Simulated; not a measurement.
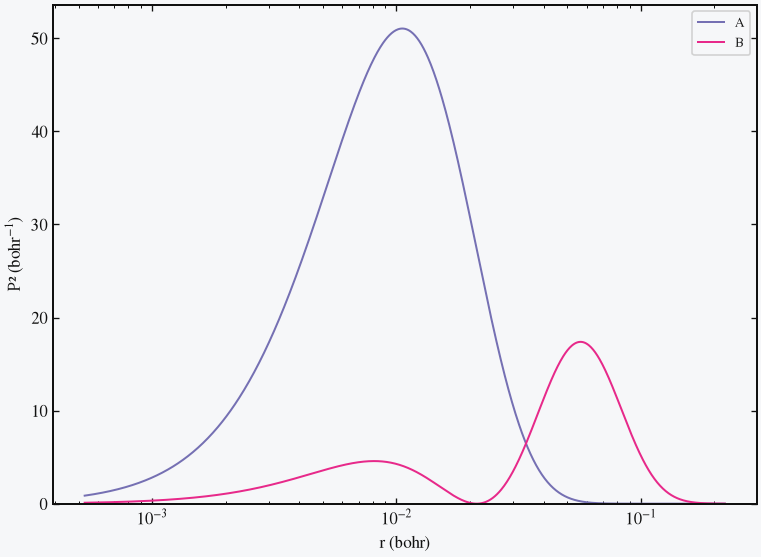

System: the americium ion Am⁸⁵⁺, configuration [Ne]. Theory: non-relativistic Kohn-Sham, PBE, spin-polarised, spherical densities, point nucleus (computed with the in-house radial solver).

The plot shows the radial probability densities P² of 1s and 2s.

Which curve belongs to which orbital?

Answer. A is 1s; B is 2s. 1s: outer maximum at 0.0106 bohr, ⟨r⟩ = 0.0159 bohr, 0 nodes, eigenvalue −116.0 keV; 2s: outer maximum at 0.0567 bohr, ⟨r⟩ = 0.0655 bohr, 1 node, eigenvalue −26.84 keV.

Timing: the run behind this needed 0.1 s on one thread (processor not recorded).
